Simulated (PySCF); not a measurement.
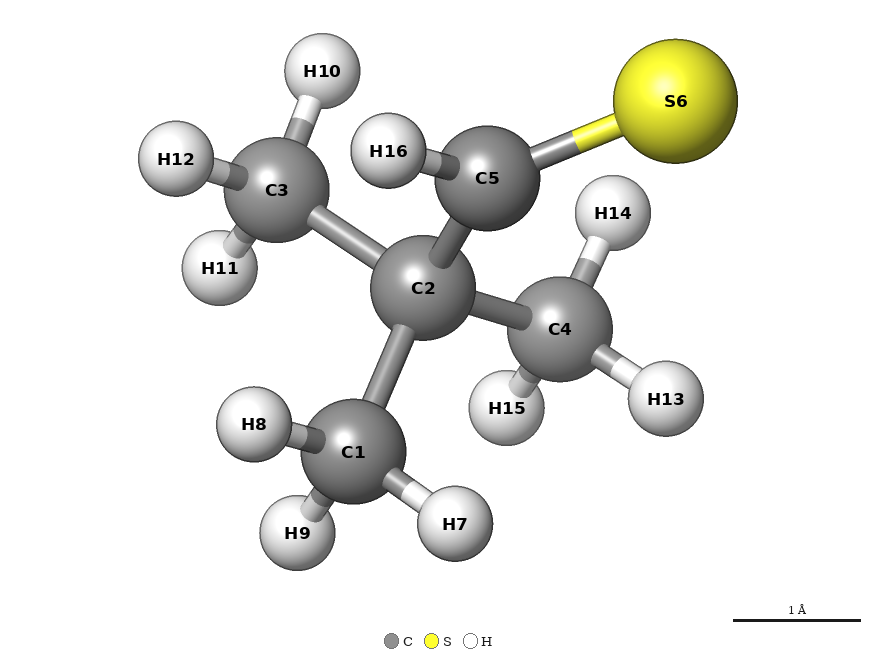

The view is orthographic, and the bar gives the scale. The geometry was computed by an optimisation with PBE0-D3(BJ)/def2-SVP. No frequency run is at hand to confirm it as a minimum.

Reconstruct the coordinates (Å) as seen: x to the right, y up, z towards the viewer, origin at the mean of the atomic positions.

```xyz
16
C5H10S
C   -0.50  -1.25   0.68
C    0.05   0.04   0.05
C   -1.11   0.81  -0.62
C    1.12  -0.29  -0.98
C    0.55   0.90   1.17
S    2.04   1.51   1.38
H    0.30  -1.82   1.17
H   -1.28  -1.04   1.42
H   -0.94  -1.89  -0.10
H   -0.75   1.75  -1.07
H   -1.56   0.20  -1.42
H   -1.90   1.06   0.10
H    1.96  -0.83  -0.51
H    1.54   0.63  -1.42
H    0.70  -0.91  -1.79
H   -0.23   1.12   1.93
```

Timing: the PBE0-D3(BJ)/def2-SVP geometry optimisation behind this (16 atoms in its input) took 43 s (wall time) on one thread (processor not recorded).
